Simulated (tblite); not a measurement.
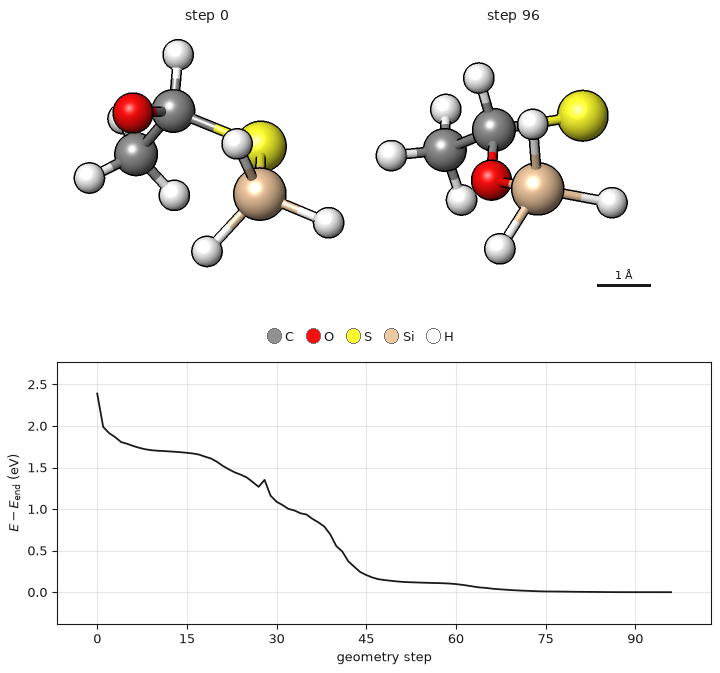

First and last geometry of a relaxation of C2H7OSSi (multiplicity 2), with the history of the run. A ball-and-stick model, seen from a free direction.

All numbers below come from GFN2-xTB geometry optimisation, gas phase (tblite 0.8.0). 

What do the curves and the structures tell?

Answer. It converged. The energy falls by 2.390 eV in 96 geometry steps. The atom that moves furthest after the best rigid fit is the O atom (1.62 Å). Largest moves by element: O 1.62 Å, S 1.13 Å, H 0.95 Å, Si 0.56 Å, C 0.46 Å. Near-neighbour distances that change, for instance: O–Si 3.071 → 1.630 Å, S–Si 2.139 → 3.397 Å, C–H 1.122 → 1.087 Å, C–O 1.406 → 1.371 Å. New bonds form, among them: O–Si (3.07 → 1.63 Å). Bonds break, among them: S–Si (2.14 → 3.40 Å). Bond angles that change, for instance: H–Si–H 107.3° → 114.3°, S–C–H 109.8° → 103.8°, H–Si–H 109.7° → 114.3°. Among other motions, groups turn about C–C by about 60°.

The GFN2-xTB geometry optimisation behind this (12 atoms in its input) needed 0.57 s (wall time) on one thread of Arm Neoverse V1, with a peak memory of 0.18 GiB. The host was shared, so the time is rough.
